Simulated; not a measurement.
**GeH4NS: ladder of basis sets, by script**

The task is a ladder of basis sets, for GeH4NS.

Computed with an electronic-structure code, driven from Python. The levels of theory stand in the script.

## 1. The structure

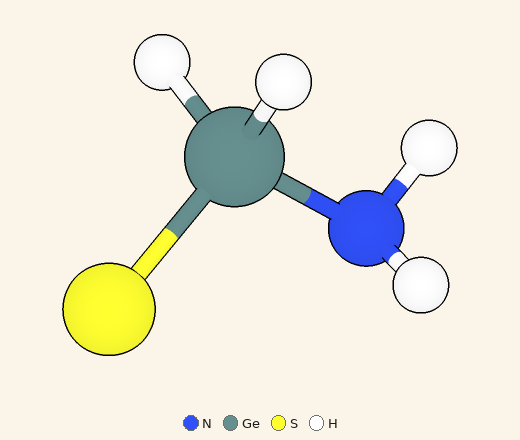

The structure that the script starts from, seen from a chosen angle (nitrogen blue, germanium teal, sulfur yellow, hydrogen white).

The script holds or builds the structure itself.

## 2. Script

The input, basis_geh4ns.py:

```python
"""How the energy of GeH4NS converges with the basis."""

import dft as az

XC = "hf"


def main() -> None:
    geometry = (
        az.Crystal.molecule()
        .atom("N", (-1.0946, 0.0798, -0.4682))
        .atom("Ge", (0.4767, -0.0482, 0.4194))
        .atom("S", (0.8315, -2.1536, 0.8223))
        .atom("H", (-1.1843, 1.1495, -0.7049))
        .atom("H", (-1.0316, -0.3789, -1.41))
        .atom("H", (0.4154, 0.7573, 1.7529))
        .atom("H", (1.6482, 0.5261, -0.4572))
    )

    model = (
        geometry.calculation()
        .functional(XC)
        .spin("collinear", total=1)
    )

    energies = {}
    for basis in ["def2-SVP", "def2-SVPD", "def2-TZVP", "def2-TZVPP"]:
        report = model.basis(gaussian=basis).run().report
        size = report["n_frozen"] + report["n_occupied"][0] + report["n_virtual"][0]
        energies[basis] = (report["reference_energy_ev"] / 27.211386246, report["free_energy_ev"] / 27.211386246)
        print(f"{basis:14s} {size:4d} orbitals  reference {energies[basis][0]:14.6f} Ha  total {energies[basis][1]:14.6f} Ha")

    last = energies["def2-TZVPP"][1]
    for basis, (_, total) in energies.items():
        print(f"{basis:14s} lies {27.211386 * (total - last):9.4f} eV above def2-TZVPP")


if __name__ == "__main__":
    main()
```

## 3. The input behind the calls

The engine receives this input (first run):

```yaml
crystal:
  periodic: [false, false, false]
  atoms:
    - { symbol: "N", position_ang: [-1.0946, 0.0798, -0.4682] }
    - { symbol: Ge, position_ang: [0.4767, -0.0482, 0.4194] }
    - { symbol: S, position_ang: [0.8315, -2.1536, 0.8223] }
    - { symbol: H, position_ang: [-1.1843, 1.1495, -0.7049] }
    - { symbol: H, position_ang: [-1.0316, -0.3789, -1.41] }
    - { symbol: H, position_ang: [0.4154, 0.7573, 1.7529] }
    - { symbol: H, position_ang: [1.6482, 0.5261, -0.4572] }
basis:
  gaussian:
    orbitals: def2-SVP
hamiltonian:
  xc: hf
magnetization:
  spin_polarized: true
  initial_magnetization: 1.0
```

## 4. The run

On the command line:

```
$ python basis_geh4ns.py
```

Log:

```text
def2-SVP         84 orbitals  reference   -2529.239568 Ha  total   -2529.239568 Ha
def2-SVPD       117 orbitals  reference   -2529.253011 Ha  total   -2529.253011 Ha
def2-TZVP       140 orbitals  reference   -2529.710925 Ha  total   -2529.710925 Ha
def2-TZVPP      177 orbitals  reference   -2529.713059 Ha  total   -2529.713059 Ha
def2-SVP       lies   12.8843 eV above def2-TZVPP
def2-SVPD      lies   12.5185 eV above def2-TZVPP
def2-TZVP      lies    0.0581 eV above def2-TZVPP
def2-TZVPP     lies    0.0000 eV above def2-TZVPP
```

It took 73 s on 1 thread of Arm Neoverse V1, shared host; peak memory 0.76 GiB.

## 5. What changed from run to run

The engine's inputs for the other runs:

Run 2, against run 1:

```diff
@@ -13 +13 @@
-    orbitals: def2-SVP
+    orbitals: def2-SVPD
```

Run 3, against run 1:

```diff
@@ -13 +13 @@
-    orbitals: def2-SVP
+    orbitals: def2-TZVP
```

Run 4, against run 1:

```diff
@@ -13 +13 @@
-    orbitals: def2-SVP
+    orbitals: def2-TZVPP
```

## 6. The runs side by side

The 4 runs, in the order started:

```csv
run,basis,energy (eV),<S²>,SCF cycles,CPU time (s)
1,def2-SVP,-68824.1148,0.76,111,6
2,def2-SVPD,-68824.4806,0.76,108,14
3,def2-TZVP,-68836.9411,0.76,108,20
4,def2-TZVPP,-68836.9991,0.76,109,33
```

## 7. Outcome

| quantity | value |
| --- | --- |
| runs compared | 4 |
| change of the total from set to set | -0.366, -12.460, -0.058 eV |

In words: Against def2-SVP: def2-SVPD -13.4 mHa, def2-TZVP -471.4 mHa and def2-TZVPP -473.5 mHa. The last step alone is -2.13 mHa (these two sets differ little on atoms other than hydrogen). From the first set to the last the time grows from 6.0 to 32.8 s. Caveats:
- The drop along the ladder measures the basis error, and is no property of the molecule.
- The geometry is a force-field or estimated start, not a minimum of this method, and the last set is no limit. Much of the fall in a total is atomic energy, which cancels in bond and reaction energies.
- The species is open-shell (spin multiplicity 2).
